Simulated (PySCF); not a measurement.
## BH6F3: core-level calculation

The run: core-level calculation of BH6F3, SMILES B.F.F.F. Method and program: delta-SCF UKS SCAN, pcX-2 on the ionised atom, pcseg-1 elsewhere, spin-free X2C (PySCF 2.14.0).

Figures and captions count atoms from 1; the log counts them from 0 in places.

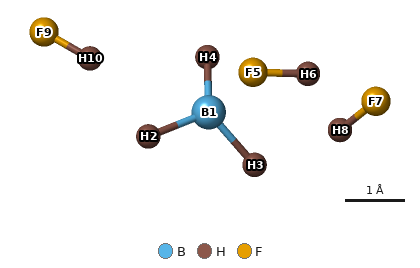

*The input geometry (ball-and-stick view, seen at a tilt; atoms are numbered from 1 in the order of the input).*

Input file:
```
{"job": {"kind": "xps", "holes": 3}, "charge": 0, "multiplicity": 1, "parts": [{"atoms": "0-3", "charge": 0, "multiplicity": 1}, {"atoms": "4-5", "charge": 0, "multiplicity": 1}, {"atoms": "6-7", "charge": 0, "multiplicity": 1}, {"atoms": "8-9", "charge": 0, "multiplicity": 1}]}
B      0.390041     0.149678     0.123476
H      0.174637     1.333214     0.232393
H     -0.234594    -0.521264     0.939421
H      0.528110    -0.331571    -0.974983
F      1.992264     0.030903     0.754295
H      2.056625    -0.881108     1.060459
F      1.400577    -2.237681     1.388740
H      0.554343    -1.870485     1.171977
F      0.345159     2.162417    -2.329321
H      0.354138     1.642885    -1.559074
```

The first line tells a small driver script what to run in PySCF; the rest is the geometry in Å.

Run on 1 CPU thread, shared host.

Command:
```bash
OMP_NUM_THREADS=1 python <driver script> task.json out
```

Output:
```
ground state, core basis on atom 0 (B), 117 functions
  cycle   1  E = -327.99474395  |g| = 6.79e-01
  cycle   2  E = -327.92978462  |g| = 9.69e-01
  cycle   3  E = -328.07145898  |g| = 7.98e-02
  cycle   4  E = -328.07290063  |g| = 2.21e-02
  cycle   5  E = -328.07301282  |g| = 7.30e-03
  cycle   6  E = -328.07302148  |g| = 3.00e-03
  cycle   7  E = -328.07302452  |g| = 6.37e-04
  cycle   8  E = -328.07302370  |g| = 3.22e-04
  E(ground) = -328.06162966 Eh
hole in B 1s of atom 0
  cycle   1  E = -320.43122241  |g| = 1.15e+00
  cycle   2  E = -317.35790043  |g| = 2.18e+00
[... 56 cycles left out ...]
  cycle   4  E = -100.54819526  |g| = 5.03e-03
  cycle   5  E = -100.54819750  |g| = 7.85e-04
  cycle   6  E = -100.54819757  |g| = 2.39e-05
  E(ground) = -100.54364770 Eh
hole in F 1s of atom 0
  cycle   1  E = -74.20338611  |g| = 2.56e+00
  cycle   2  E = -74.31356006  |g| = 1.98e+00
  cycle   3  E = -75.02605204  |g| = 2.13e-01
  cycle   4  E = -75.03288081  |g| = 1.33e-02
  cycle   5  E = -75.03290463  |g| = 5.30e-03
  cycle   6  E = -75.03291134  |g| = 7.42e-04
  cycle   7  E = -75.03291150  |g| = 1.57e-04
  E(ion) = -75.03533323 Eh   <S^2> = 0.7564   hole on atom = 1.000   binding energy = 694.117 eV
```

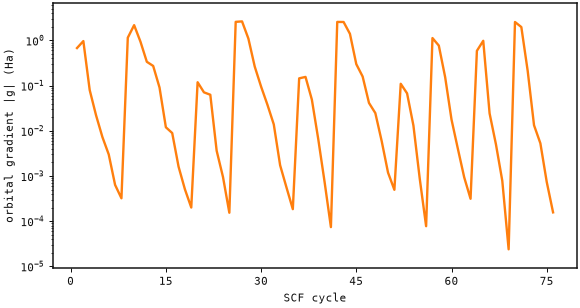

*Convergence of the self-consistent field: orbital gradient |g| against the SCF cycle.*

All cycles printed in the log are drawn one after another.

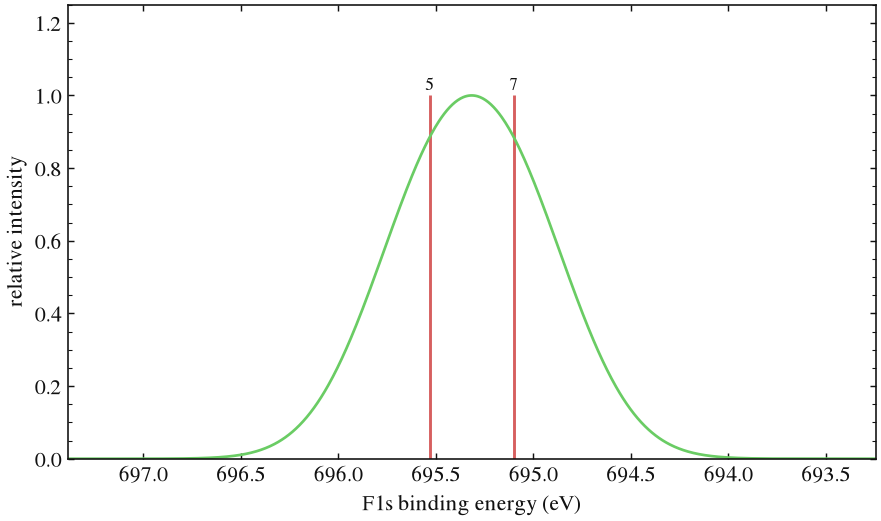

*F1s binding energies by ΔSCF of the atoms computed, labelled by atom number, with a Gaussian envelope of 0.8 eV full width.*

They run from 695.10 eV (atom 7) to 695.53 eV (atom 5).

Summary:

```json
{"quantity": "outcome", "value": "converged"}
{"quantity": "wall time", "value": "19 s"}
{"quantity": "peak memory", "value": "0.47 GiB"}
```

Hardware used: one thread of Arm Neoverse V1. The machine was shared with other jobs.
